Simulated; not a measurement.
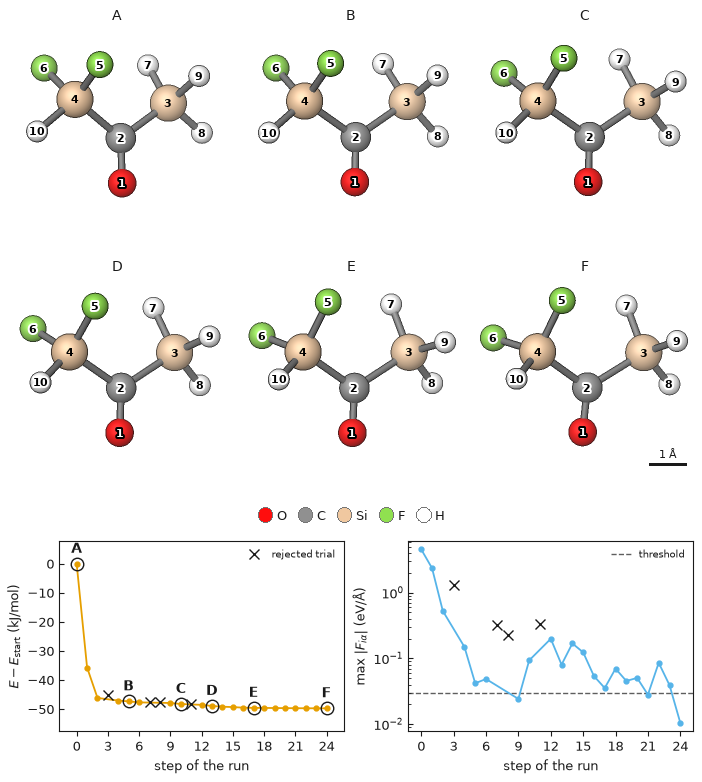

Frames of a relaxation of CH4F2OSi2 (coarse preliminary run), marked on the history of the run. A ball-and-stick model, seen at a tilt.

The start comes from a force field.

Theory: RKS PBE-D4/def2-SVP. Settings: force threshold 0.03 eV/Å; at most 200 steps.

What happens along the run?

Answer. The atom that moves furthest after the best rigid fit is F6 (0.73 Å). By element the largest moves are F 0.73 Å, H 0.54 Å, O 0.33 Å, Si 0.22 Å, C 0.11 Å. Among the contacts that change: C2–Si3 1.848 → 1.962 Å, Si4–F5 1.534 → 1.634 Å, C2–Si4 1.878 → 1.943 Å, Si3–H8 1.444 → 1.500 Å. Bond angles that change, for instance: O1–C2–Si4 124.3° → 117.9°, Si3–C2–Si4 114.4° → 119.8°, C2–Si3–H8 114.4° → 109.9°. Among other motions, groups turn about C2–Si4 by about 35°. Over 20 accepted moves (24 points after the start) the energy falls by 49.7 kJ/mol. The largest force component goes from 4.6 to 0.01 eV/Å. The line search rejected the trial steps at points 3, 7, 8, 11 of the run, counted from 0. The forces were under the threshold at step 9 (counted from 0), but the run went on from there. From step 0 to 5: Si3 moves most (0.15 Å), energy −47.3 kJ/mol. From step 5 to 10: F5 moves most (0.24 Å), energy −0.90 kJ/mol. From step 10 to 13: F atoms move most (0.15 Å), energy −0.68 kJ/mol. From step 13 to 17: F5 moves most (0.26 Å), energy −0.65 kJ/mol. From step 17 to 24: O1 moves most (0.18 Å), energy −0.16 kJ/mol.

| step | E − E(0), kJ/mol | largest force component, eV/Å | note |
| --- | --- | --- | --- |
| 0 | 0.00 | 4.5519 |  |
| 1 | -35.64 | 2.3612 |  |
| 2 | -46.11 | 0.5263 |  |
| 3 | -45.16 | 1.2893 | rejected |
| 4 | -47.02 | 0.1498 |  |
| 5 | -47.29 | 0.0419 |  |
| 6 | -47.63 | 0.0486 |  |
| 7 | -47.50 | 0.3198 | rejected |
| 8 | -47.39 | 0.2293 | rejected |
| 9 | -47.84 | 0.0242 |  |
| 10 | -48.20 | 0.0934 |  |
| 11 | -48.06 | 0.3393 | rejected |
| 12 | -48.49 | 0.1988 |  |
| 13 | -48.88 | 0.0803 |  |
| 14 | -49.12 | 0.1691 |  |
| 15 | -49.25 | 0.1238 |  |
| 16 | -49.45 | 0.0539 |  |
| 17 | -49.53 | 0.0354 |  |
| 18 | -49.54 | 0.0699 |  |
| 19 | -49.58 | 0.0454 |  |
| 20 | -49.61 | 0.0506 |  |
| 21 | -49.64 | 0.0281 |  |
| 22 | -49.66 | 0.0857 |  |
| 23 | -49.68 | 0.0392 |  |
| 24 | -49.69 | 0.0105 |  |

Time and hardware: the run behind this (10 atoms in its input) took 35 s of wall time on 4 threads of Arm Neoverse V1. Launch command: `dft run in.yaml --threads 4 --pin off --events-out ev --progress --plain --max-ram 10444MiB`. The host was shared with other jobs. The program was a development build.
